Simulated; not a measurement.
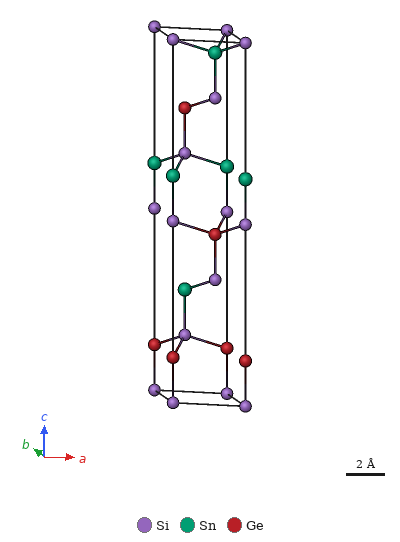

**Figure 1.** The structure as given in the input (ball-and-stick view of the cell 3 times as large as that of the calculation, set on its symmetry axes, seen slightly off an axis). An atom can appear more than once, as a periodic image.

SnGeSi₂: geometry relaxation (part 1 of 2)

System: SnGeSi₂ (4 atoms in the cell).
Method: DFT LDA, scalar-relativistic, plane waves, PAW, no spin polarisation.

The input:
```yaml
crystal:
  lattice:
    - [2.021648459, 1.167199282, 6.6026762183]
    - [-2.021648459, 1.167199282, 6.6026762183]
    - [0.0, -2.334398564, 6.6026762183]
  atoms:
    - { symbol: Si, position: [0.0, 0.0, 0.0] }
    - { symbol: Si, position: [0.5, 0.5, 0.5] }
    - { symbol: Sn, position: [0.625, 0.625, 0.625] }
    - { symbol: Ge, position: [0.125, 0.125, 0.125] }
basis:
  ecutwfc: 420
kpoints:
  mp_grid: { grid: [6, 6, 6] }
hamiltonian:
  xc: lda
scf:
  occupations: { method: gaussian, width: 0.1 }
output:
  forces: true
  stress: true
  eigenvalues: true
relax:
  adjacent_minimum: "off"
  f_tol: 0.05
  max_steps: 80
  cell: { stress_tol: 0.5 }
```

Launched with:
```bash
dft run input.yaml --threads 4 --pin off --max-ram 12288MiB --backend cpu --events-out ev --progress --plain --runs-dir out
```

The program's output:
```
basis.fft_grid_basis auto: the FFT boxes are laid along the combinations [[1, 0, -1], [0, 1, -1], [0, 0, 1]] of the cell's own vectors, 4.043, 4.043 and 7.003 Å long. The dense box has 30×30×48 points. Along the cell's own vectors, as sized, it would have 48×48×48, 2.56 times as many. Of the 6 symmetry operations that the crystal satisfies within crystal.symmetry.tolerance (time reversal apart; of a slab, those that keep its plane) the dense box along the cell's own vectors carries 6, and the one as laid loses 4 of those. basis.fft_grid_basis: typed keeps the cell's own vectors: state it where this run's energies or levels are differenced outside the engine with another run's, or held beside a run that keeps those vectors.
Engine: dft, x86_64-unknown-linux-gnu
Pseudopotentials: kind: paw
Pseudopotential: Si, paw, valence charge 4, recommended cutoff 420 eV (normal), Si.paw
Pseudopotential: Sn, paw, valence charge 14, recommended cutoff 420 eV (normal), Sn.paw
Pseudopotential: Ge, paw, valence charge 14, recommended cutoff 420 eV (normal), Ge.paw
Functional definition: SPW92
  exchange = slater_x
  correlation = pw_c
Crystal: 4 atoms, lattice volume = 93.481 Å³
Basis set: ecut = 420 eV, 1853 PW (Γ), FFT grids on a1−a3, a2−a3, a3
Bands: 22, of which v1, the nominal top of the filled ones, is band 18 counted from 1 (17 counted from 0)
Symmetry: 6 space group operations
Space group: R3m (ITA 160), of the structure as read, at distance tolerance 4.5e-5 Å
k-points: 32 of 216 (time reversal used)
Non-local potential: Si, projectors of the file, l = 0: 2, l = 1: 2, l = 2: 2
Non-local potential: Sn, projectors of the file, l = 0: 2, l = 1: 2, l = 2: 2, l = 3: 2
Non-local potential: Ge, projectors of the file, l = 0: 2, l = 1: 2, l = 2: 3, l = 3: 1
PAW form: soft (Blöchl's): semilocal exchange-correlation on the pseudo side does not see the compensation charge
PAW frozen core: Si, regenerated for the run's functional, and the local potential with it (the file was generated under x = pbe(κ = 0.804, μ = 0.2195149727645171), c = pbe(β = 0.06672455060314922))
PAW frozen core: Sn, regenerated for the run's functional, and the local potential with it (the file was generated under x = pbe(κ = 0.804, μ = 0.2195149727645171), c = pbe(β = 0.06672455060314922))
PAW frozen core: Ge, regenerated for the run's functional, and the local potential with it (the file was generated under x = pbe(κ = 0.804, μ = 0.2195149727645171), c = pbe(β = 0.06672455060314922))
PAW one-centre angular grid: Si, 110 points (default); XC on 64 Gauss nodes
PAW one-centre angular grid: Sn, 590 points (default); XC on 64 Gauss nodes
PAW one-centre angular grid: Ge, 590 points (default); XC on 64 Gauss nodes
Initial density: superposition of atomic densities (neutral atoms: chi_scale 0, normalization atom), corrected by the library's trained network
Initial wavefunctions: pseudopotential atomic-orbital guess
Functional: x = slater, c = lda
SCF iter   1: F=—  HF=-11311.893749 eV  |F-HF|=—  |Δ(HF+E_count)|=         —  Δρ=5.72e-3  dr2=2.13e-2  ethr=1.77e-3  ⟨swp⟩=6.3  Hψ=3761  notcnv=0
preconditioner: auto → Resta (q_TF=auto, 2.327 Å⁻¹)  ε∞=4.9  [insulator: Δε(μ)=0.260 eV  Ē_g=7.756 eV  σ=0.100 eV  W_gap=0.93  n_scr=22 (ndim 8)  ℏωp=15.4 eV  f_vac=0.005  D(μ)=0.05/eV (n_scr^D=0)  ε∞_Penn≈4.9]
SCF iter   2: F=—  HF=-11311.888123 eV  |F-HF|=—  |Δ(HF+E_count)|=   5.63e-3  Δρ=2.90e-3  dr2=5.70e-3  ethr=5.91e-5  ⟨swp⟩=1.8  Hψ=1260  notcnv=0
SCF iter   3: F=—  HF=-11311.886644 eV  |F-HF|=—  |Δ(HF+E_count)|=   1.48e-3  Δρ=4.30e-4  dr2=1.41e-4  ethr=1.58e-5  ⟨swp⟩=3.0  Hψ=1279  notcnv=0
SCF iter   4: F=—  HF=-11311.886593 eV  |F-HF|=—  |Δ(HF+E_count)|=   5.15e-5  Δρ=1.75e-4  dr2=3.10e-5  ethr=3.92e-7  ⟨swp⟩=2.0  Hψ=1277  notcnv=0
SCF iter   5: F=—  HF=-11311.886572 eV  |F-HF|=—  |Δ(HF+E_count)|=   2.06e-5  Δρ=5.50e-5  dr2=3.55e-6  ethr=8.60e-8  ⟨swp⟩=2.0  Hψ=1278  notcnv=0
SCF iter   6: F=—  HF=-11311.886573 eV  |F-HF|=—  |Δ(HF+E_count)|=   5.56e-7  Δρ=1.35e-5  dr2=2.52e-7  ethr=9.87e-9  ⟨swp⟩=1.9  Hψ=924  notcnv=0
SCF iter   7: F=-11311.886573 eV  HF=-11311.886573 eV  |F-HF|=6.88e-9  |Δ(HF+E_count)|=   5.98e-8  Δρ=3.15e-6  dr2=1.34e-8  ethr=2.78e-10  ⟨swp⟩=7.0  Hψ=3266  notcnv=0
SCF 1 converged in 7 iterations: F = -11311.886573 eV  dr2 = 1.34e-8
  greatest PAW one-centre occupation: 0.998 electrons in one spin orbital (limit 2), on the Ge atom at site 3 (counted from 0), in its partial waves of l = 2
relax step   1: F+E_penalty+E_count = -11311.88657286 eV  Δ(F+E_penalty+E_count) = +0.000e0 eV  max|allowed force component| = 1.370e0 eV/Å  Δτ_max = 0.0000 Å  P = +1.228 GPa  Ω = 93.481 Å³  (7 SCF iters, dr2 threshold 1.00e-7 eV, accepted)
Crystal: 4 atoms, lattice volume = 95.057 Å³
Initial density: handed on by an earlier stage of this run
Initial wavefunctions: those handed on with the density
iter 1 solved again at ethr=2.01e-4 eV; its pass at ethr=3.10e-3 eV (dr2=7.24e-2 eV) is discarded
SCF iter   1: F=—  HF=-11312.019479 eV  |F-HF|=—  |Δ(HF+E_count)|=         —  Δρ=5.84e-3  dr2=7.26e-2  ethr=2.01e-4  ⟨swp⟩=1.0  Hψ=4192  notcnv=0
preconditioner: auto → Kerker (q_TF=auto, 2.321 Å⁻¹)  [metal: Δε(μ)=0.083 eV  Ē_g=7.650 eV  σ=0.100 eV  W_gap=0.39  n_scr=22 (ndim 8)  ℏωp=15.2 eV  f_vac=0.005  D(μ)=0.46/eV (n_scr^D=0)]
SCF iter   2: F=—  HF=-11312.009998 eV  |F-HF|=—  |Δ(HF+E_count)|=   9.48e-3  Δρ=3.57e-3  dr2=3.16e-2  ethr=2.01e-4  ⟨swp⟩=1.0  Hψ=705  notcnv=0
SCF iter   3: F=—  HF=-11312.003156 eV  |F-HF|=—  |Δ(HF+E_count)|=   6.84e-3  Δρ=8.02e-4  dr2=2.65e-3  ethr=8.79e-5  ⟨swp⟩=2.0  Hψ=848  notcnv=0
SCF iter   4: F=—  HF=-11312.002826 eV  |F-HF|=—  |Δ(HF+E_count)|=   3.30e-4  Δρ=5.98e-4  dr2=6.77e-4  ethr=7.35e-6  ⟨swp⟩=2.1  Hψ=1260  notcnv=0
SCF iter   5: F=—  HF=-11312.002392 eV  |F-HF|=—  |Δ(HF+E_count)|=   4.34e-4  Δρ=2.22e-4  dr2=1.47e-4  ethr=1.88e-6  ⟨swp⟩=2.2  Hψ=1194  notcnv=0
SCF iter   6: F=—  HF=-11312.002364 eV  |F-HF|=—  |Δ(HF+E_count)|=   2.80e-5  Δρ=7.43e-5  dr2=7.55e-6  ethr=4.08e-7  ⟨swp⟩=2.0  Hψ=850  notcnv=0
SCF iter   7: F=—  HF=-11312.002364 eV  |F-HF|=—  |Δ(HF+E_count)|=   1.38e-7  Δρ=2.18e-5  dr2=8.89e-7  ethr=2.10e-8  ⟨swp⟩=2.4  Hψ=1231  notcnv=0
SCF iter   8: F=-11312.002364 eV  HF=-11312.002364 eV  |F-HF|=3.39e-8  |Δ(HF+E_count)|=   1.61e-7  Δρ=7.96e-6  dr2=8.57e-8  ethr=1.11e-9  ⟨swp⟩=7.0  Hψ=3267  notcnv=0
SCF 2 converged in 8 iterations: F = -11312.002364 eV  dr2 = 8.57e-8
relax step   2: F+E_penalty+E_count = -11312.00236428 eV  Δ(F+E_penalty+E_count) = -1.158e-1 eV  max|allowed force component| = 4.255e-1 eV/Å  Δτ_max = 0.1385 Å  P = -0.688 GPa  Ω = 95.057 Å³  energy of the carried Pulay correction = -3.583e-4 eV  (8 SCF iters, dr2 threshold 4.00e-7 eV, accepted)
Crystal: 4 atoms, lattice volume = 94.517 Å³
iter 1 solved again at ethr=5.53e-6 eV; its pass at ethr=3.10e-3 eV (dr2=1.99e-3 eV) is discarded
SCF iter   1: F=—  HF=-11312.021222 eV  |F-HF|=—  |Δ(HF+E_count)|=         —  Δρ=1.44e-3  dr2=2.16e-3  ethr=5.53e-6  ⟨swp⟩=2.3  Hψ=4201  notcnv=0
preconditioner: auto → Resta (q_TF=auto, 2.323 Å⁻¹)  ε∞=5.0  [insulator: Δε(μ)=0.104 eV  Ē_g=7.684 eV  σ=0.100 eV  W_gap=0.53  n_scr=22 (ndim 8)  ℏωp=15.3 eV  f_vac=0.002  D(μ)=0.34/eV (n_scr^D=0)  ε∞_Penn≈5.0]
SCF iter   2: F=—  HF=-11312.020804 eV  |F-HF|=—  |Δ(HF+E_count)|=   4.18e-4  Δρ=8.23e-4  dr2=6.42e-4  ethr=5.53e-6  ⟨swp⟩=1.4  Hψ=726  notcnv=0
SCF iter   3: F=—  HF=-11312.020633 eV  |F-HF|=—  |Δ(HF+E_count)|=   1.71e-4  Δρ=1.28e-4  dr2=2.92e-5  ethr=1.78e-6  ⟨swp⟩=2.6  Hψ=1067  notcnv=0
SCF iter   4: F=—  HF=-11312.020626 eV  |F-HF|=—  |Δ(HF+E_count)|=   7.62e-6  Δρ=5.89e-5  dr2=4.11e-6  ethr=8.11e-8  ⟨swp⟩=2.0  Hψ=1279  notcnv=0
SCF iter   5: F=—  HF=-11312.020623 eV  |F-HF|=—  |Δ(HF+E_count)|=   2.45e-6  Δρ=2.47e-5  dr2=6.75e-7  ethr=1.14e-8  ⟨swp⟩=2.0  Hψ=1267  notcnv=0
SCF iter   6: F=-11312.020623 eV  HF=-11312.020623 eV  |F-HF|=1.74e-9  |Δ(HF+E_count)|=   3.22e-8  Δρ=5.98e-6  dr2=3.92e-8  ethr=1.11e-9  ⟨swp⟩=6.0  Hψ=3005  notcnv=0
SCF 3 converged in 6 iterations: F = -11312.020623 eV  dr2 = 3.92e-8
relax step   3: F+E_penalty+E_count = -11312.02062325 eV  Δ(F+E_penalty+E_count) = -1.826e-2 eV  max|allowed force component| = 1.141e-1 eV/Å  Δτ_max = 0.0336 Å  P = -0.250 GPa  Ω = 94.517 Å³  energy of the carried Pulay correction = -2.363e-4 eV  (6 SCF iters, dr2 threshold 4.00e-7 eV, accepted)
Crystal: 4 atoms, lattice volume = 94.215 Å³
iter 1 solved again at ethr=7.32e-7 eV; its pass at ethr=3.10e-3 eV (dr2=2.63e-4 eV) is discarded
SCF iter   1: F=—  HF=-11312.021855 eV  |F-HF|=—  |Δ(HF+E_count)|=         —  Δρ=5.51e-4  dr2=2.92e-4  ethr=7.32e-7  ⟨swp⟩=2.9  Hψ=4166  notcnv=0
preconditioner: auto → Kerker (q_TF=auto, 2.324 Å⁻¹)  [metal: Δε(μ)=0.100 eV  Ē_g=7.700 eV  σ=0.100 eV  W_gap=0.45  n_scr=22 (ndim 8)  ℏωp=15.3 eV  f_vac=0.002  D(μ)=0.23/eV (n_scr^D=0)]
SCF iter   2: F=—  HF=-11312.021805 eV  |F-HF|=—  |Δ(HF+E_count)|=   4.93e-5  Δρ=3.34e-4  dr2=1.44e-4  ethr=7.32e-7  ⟨swp⟩=1.0  Hψ=705  notcnv=0
SCF iter   3: F=—  HF=-11312.021762 eV  |F-HF|=—  |Δ(HF+E_count)|=   4.37e-5  Δρ=6.29e-5  dr2=1.43e-5  ethr=3.99e-7  ⟨swp⟩=2.0  Hψ=917  notcnv=0
SCF iter   4: F=—  HF=-11312.021759 eV  |F-HF|=—  |Δ(HF+E_count)|=   2.41e-6  Δρ=3.57e-5  dr2=3.18e-6  ethr=3.97e-8  ⟨swp⟩=2.0  Hψ=1265  notcnv=0
SCF iter   5: F=—  HF=-11312.021758 eV  |F-HF|=—  |Δ(HF+E_count)|=   1.22e-6  Δρ=1.43e-5  dr2=5.50e-7  ethr=8.83e-9  ⟨swp⟩=2.0  Hψ=1272  notcnv=0
SCF iter   6: F=-11312.021758 eV  HF=-11312.021758 eV  |F-HF|=5.96e-8  |Δ(HF+E_count)|=   1.92e-7  Δρ=7.29e-6  dr2=1.19e-7  ethr=1.11e-9  ⟨swp⟩=5.7  Hψ=2906  notcnv=0
SCF 4 converged in 6 iterations: F = -11312.021758 eV  dr2 = 1.19e-7
relax step   4: F+E_penalty+E_count = -11312.02175770 eV  Δ(F+E_penalty+E_count) = -1.134e-3 eV  max|allowed force component| = 3.254e-2 eV/Å  Δτ_max = 0.0121 Å  P = -0.000 GPa  Ω = 94.215 Å³  energy of the carried Pulay correction = -1.676e-4 eV  (6 SCF iters, dr2 threshold 4.00e-7 eV, accepted)
Initial wavefunctions: pseudopotential atomic-orbital guess (no wavefunctions were taken with the density)
iter 1 solved again at ethr=3.36e-7 eV; its pass at ethr=3.10e-3 eV (dr2=1.21e-4 eV) is discarded
SCF iter   1: F=—  HF=-11312.021914 eV  |F-HF|=—  |Δ(HF+E_count)|=         —  Δρ=1.14e-4  dr2=3.72e-7  ethr=3.36e-7  ⟨swp⟩=3.4  Hψ=5517  notcnv=0
preconditioner: auto → Kerker (q_TF=auto, 2.324 Å⁻¹)  [metal: Δε(μ)=0.096 eV  Ē_g=7.699 eV  σ=0.100 eV  W_gap=0.43  n_scr=22 (ndim 8)  ℏωp=15.3 eV  f_vac=0.002  D(μ)=0.23/eV (n_scr^D=0)]
SCF iter   2: F=—  HF=-11312.021920 eV  |F-HF|=—  |Δ(HF+E_count)|=   6.65e-6  Δρ=5.79e-5  dr2=1.38e-7  ethr=1.03e-9  ⟨swp⟩=2.1  Hψ=1172  notcnv=0
SCF iter   3: F=—  HF=-11312.021923 eV  |F-HF|=—  |Δ(HF+E_count)|=   3.00e-6  Δρ=2.28e-6  dr2=2.08e-8  ethr=3.83e-10  ⟨swp⟩=1.0  Hψ=704  notcnv=0
SCF iter   4: F=—  HF=-11312.021923 eV  |F-HF|=—  |Δ(HF+E_count)|=   6.20e-9  Δρ=2.40e-6  dr2=8.94e-9  ethr=5.77e-11  ⟨swp⟩=2.0  Hψ=887  notcnv=0
SCF iter   5: F=-11312.021923 eV  HF=-11312.021923 eV  |F-HF|=9.33e-10  |Δ(HF+E_count)|=  6.88e-10  Δρ=8.05e-7  dr2=9.32e-10  ethr=1.11e-11  ⟨swp⟩=5.3  Hψ=2630  notcnv=0
SCF 5 converged in 5 iterations: F = -11312.021923 eV  dr2 = 9.32e-10
relax step   5: F+E_penalty+E_count = -11312.02192345 eV  Δ(F+E_penalty+E_count) = -1.658e-4 eV  max|allowed force component| = 3.261e-2 eV/Å  Δτ_max = 0.0000 Å  P = +0.001 GPa  Ω = 94.215 Å³  stress off target by 1.20e-1 GPa  SCF on the basis re-selected at this cell (its energy is not comparable with the rows above)  (5 SCF iters)
```

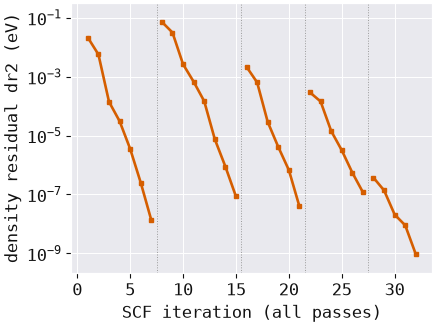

**Figure 2.** Convergence of the self-consistent field: density residual dr2 against the SCF iteration. The dotted lines part the SCF passes of the relaxation: geometry steps, rejected trials and re-solves on a re-selected basis. The 5 passes take 5 to 8 iterations each, 32 in all.
